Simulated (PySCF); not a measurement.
**C4H10BClGe: density, localisation and related maps**

Input

```
{"job": {"kind": "uv", "xc": "wB97X-D", "basis": "def2-SVPD", "nstates": 8, "ntriplets": 3}, "charge": 0, "multiplicity": 1}
B     -2.986788    -0.704763     0.277499
C     -1.581858    -0.294456    -0.294498
C     -0.797716     0.743907     0.492654
Cl    -0.383792     0.084960     2.103480
Ge     0.969904     1.227522    -0.302025
C      2.066216    -0.374193    -0.493042
C      2.936161    -0.771792     0.421134
H     -3.525532    -1.642484    -0.165711
H     -3.507093    -0.069563     1.108233
H     -0.948204    -1.174041    -0.448636
H     -1.749090     0.114088    -1.300949
H     -1.414643     1.621414     0.687014
H      0.737279     1.872566    -1.650707
H      1.636764     2.227254     0.597856
H      1.923375    -0.970816    -1.385973
H      3.100972    -0.201271     1.321811
H      3.517048    -1.676302     0.318850
```

Launched as:

```sh
OMP_NUM_THREADS=1 python probes_run.py task.json out
```

Geometry: GFN2-xTB.

All numbers below come from PySCF 2.14.0, wB97X-D/def2-SVPD, SCF density, gas phase.

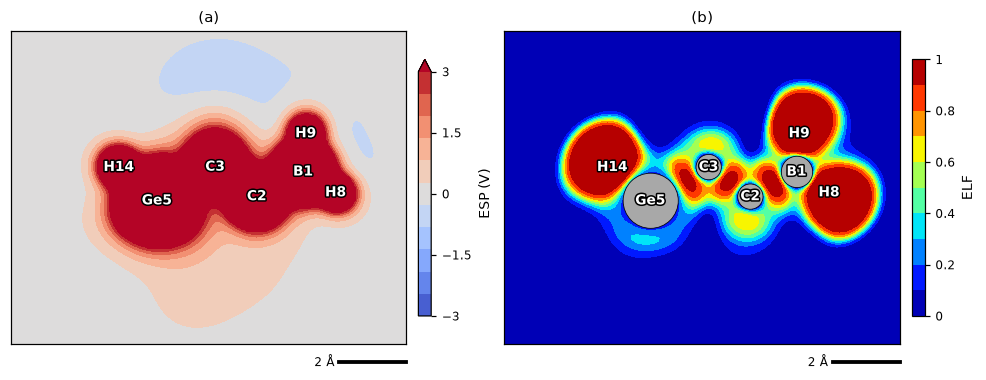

Figure 1. (a) electrostatic potential; (b) ELF on the plane of atoms B1, C2 and C3. Grey discs cover the atomic cores in the ELF map.

### What does the map show?

- The plane passes through B, C, Ge and H nuclei.
- C–B (1.57 Å): the ELF peaks at about 1 between the atoms: a covalent bond.
- C–C (1.52 Å): the ELF peaks at about 0.95 between the atoms; a covalent bond.
- C–Ge (2.00 Å): the ELF peaks at about 0.95 in the valence shell of C, 0.7 Å from its nucleus, and is about 0.75 at the midpoint.
- In this plane, outside the dense part of the molecule, the potential is most negative (−0.4 V) near Cl4, which lies off the plane.

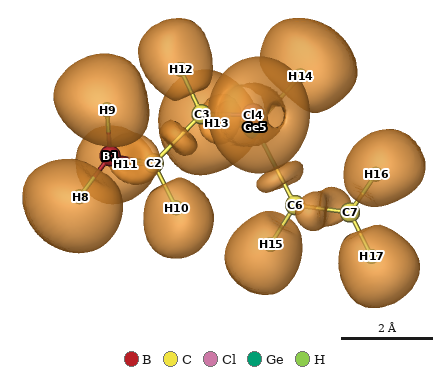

Figure 2. Isosurface of the electron localisation function at 0.8 (orange), seen at a tilt. Only the valence region is drawn (cores and ρ < 0.01 e/Å³ removed).

### What do the ELF domains correspond to?

The ELF exceeds this value in one region between bonded B–C atoms (shared pairs), two regions between bonded C–C atoms (shared pairs), one region between bonded C–Cl atoms (shared pairs), ten regions around hydrogen nuclei, two lobes of the valence shell of C pointing towards Ge (polar bonds) and one ring or bowl of non-bonding electrons around Cl. Profiles from the grid: C–C (1.32 Å): the ELF peaks at about 0.90 between the atoms: a short, multiple covalent bond.

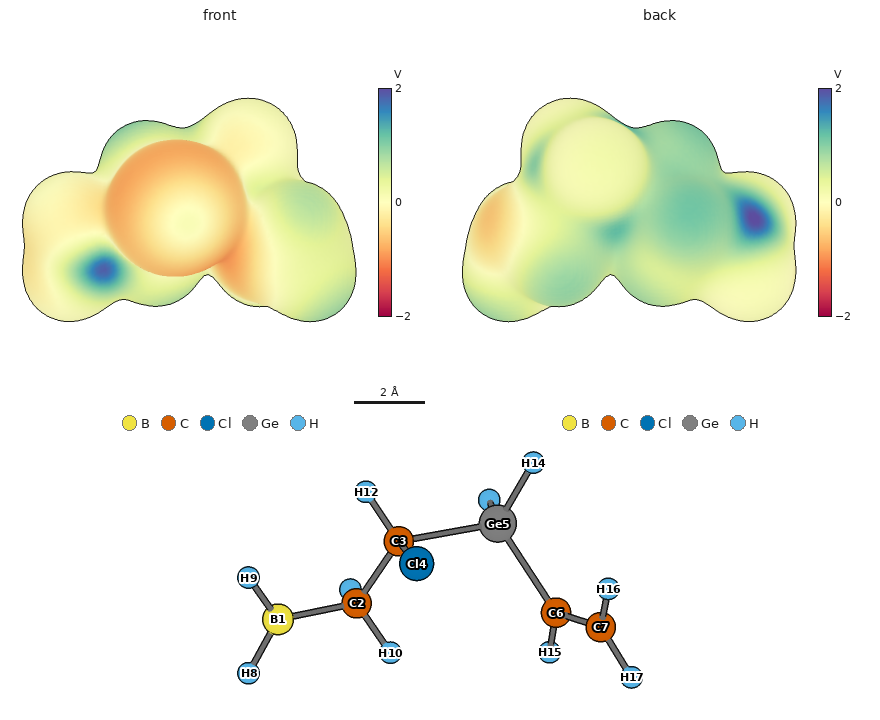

Figure 3. The molecular electrostatic potential painted on the density surface at 0.002 e/bohr³, seen from the front and from behind; red is negative and blue positive. The bare structure is drawn below in the same view.

### Describe the electrostatic potential map.

The most negative region (about −0.9 V) lies over Cl4, C6 and C7, the most positive (about +1.8 V) over B1.

Timing: the TDDFT wB97X-D/def2-SVPD run behind this (17 atoms in its input) took 2.4 min of wall time on one thread of Arm Neoverse N1, with a peak memory of 1.1 GiB. The host was shared with other jobs.
